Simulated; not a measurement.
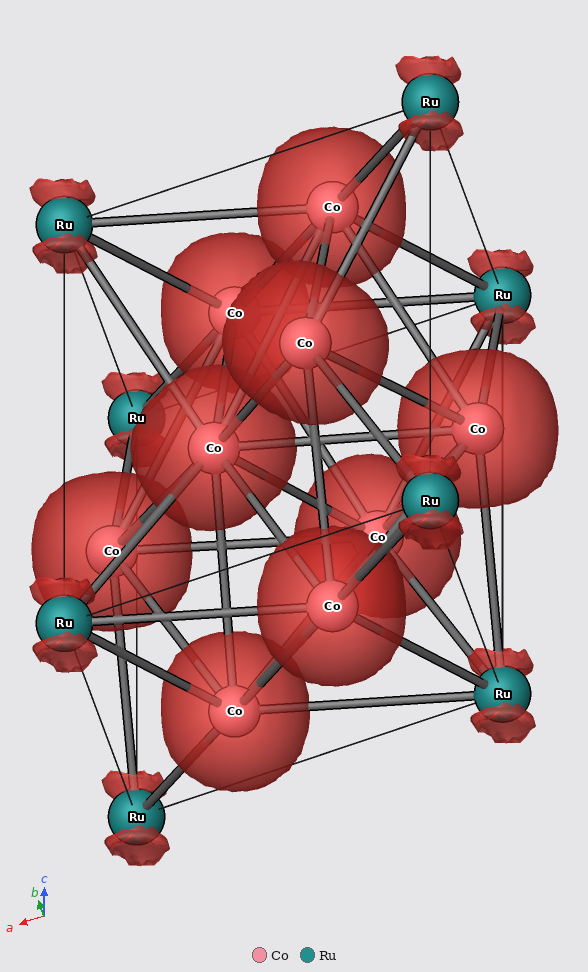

Figure 1: Co5Ru. Isosurfaces of the magnetisation density (up minus down) at +0.15 (red) and −0.15 e/Å³ (blue), seen at an oblique angle. Sticks mark near contacts.

Space group P-62m; a structure generated by program, which may or may not match a known phase; spin-polarised.

Method: DFT PBE, scalar-relativistic, plane waves, PAW.

Q: Which atoms carry the moments, and with what signs?

A: The largest spin moments sit on Co: +1.6 μB (×3) and +1.3 μB (×2) in one cell of 6 atoms, with smaller moments on other sites: Ru (up to +0.24 μB): parallel moments (a ferromagnetic arrangement) in this solution. The cell of the calculation (6 atoms) carries 7.3 μB of net spin moment. Only one sign reaches the isovalue.

Run time: the PBE cell relaxation behind this (6 atoms in its input) took 4.9 min (wall time) on 4 threads of Intel Xeon at 2.5 GHz (Skylake/Cascade Lake), with a peak memory of 1.1 GiB. The host was shared with other jobs. The program was a development build.
